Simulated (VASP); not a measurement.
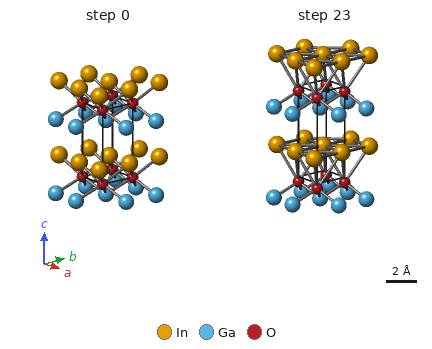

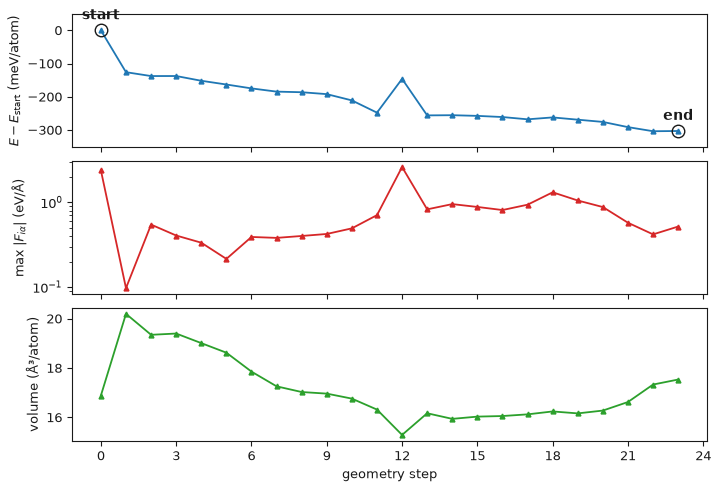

First and last geometry of a relaxation of crystalline InGaO (a generated structure, set up in P3m1), with the history of the run. The picture is a ball-and-stick view of the cell of the calculation, seen slightly off an axis.

The run lets cell and atoms move.

All numbers below come from VASP 6.6.1, Kohn-Sham DFT of a periodic cell, PBE, VASP PAW PBE potentials, recommended.

Input
```
SYSTEM = InGaO
PREC     = Normal         ! precision mode
ENCUT    = 520            ! plane-wave cutoff, eV
EDIFF    = 1E-4           ! SCF threshold, eV
ISMEAR   = 0              ! smearing method
SIGMA    = 0.15           ! smearing width, eV
LREAL    = .False.        ! projectors in reciprocal space
LASPH    = .True.         ! aspherical terms in the spheres
NELM     = 60             ! most SCF steps
ALGO     = Fast           ! electronic algorithm
ISIF     = 3              ! what is computed and relaxed
LWAVE    = .False.        ! write WAVECAR
LCHARG   = .False.        ! write CHGCAR
GGA      = PE             ! functional
IBRION   = 2              ! ionic algorithm
NSW      = 24             ! ionic steps
EDIFFG   = -0.08          ! ionic threshold
KPAR     = 2
```

Run as
```bash
cat potpaw_PBE.64/In_d/POTCAR potpaw_PBE.64/Ga_d/POTCAR potpaw_PBE.64/O/POTCAR > POTCAR
mpirun -np 2 vasp_std > vasp.out
```

Q: Did the run converge, and what did it change?

A: The relaxation stopped without meeting its thresholds, so the last structure isn't shown to be converged. After 23 geometry steps the energy has fallen by 303 meV per atom. The largest force component goes from 2.4 to 0.52 eV/Å. Pressure: 12.09 GPa at the start and −3.15 GPa at the end. The In atom moves most relative to the cell: 0.42 Å along +c. By element the largest moves are In 0.42 Å, O 0.35 Å, Ga 0.07 Å. The volume changes by +3.8 %, with a = b 3.400 → 3.130 Å (−7.9 %), c 5.060 → 6.198 Å (+22.5 %). Among the contacts that change: In–O 2.349 → 2.969 Å, In–In 3.400 → 3.130 Å, Ga–O 2.209 → 2.047 Å. The space group stays P3m1 (No. 156).

Cost: the PBE cell relaxation behind this (3 atoms in its input) lasted 75 s of wall time on 2 MPI ranks of Intel Xeon Platinum 8488C (Sapphire Rapids). The host was shared with other jobs.
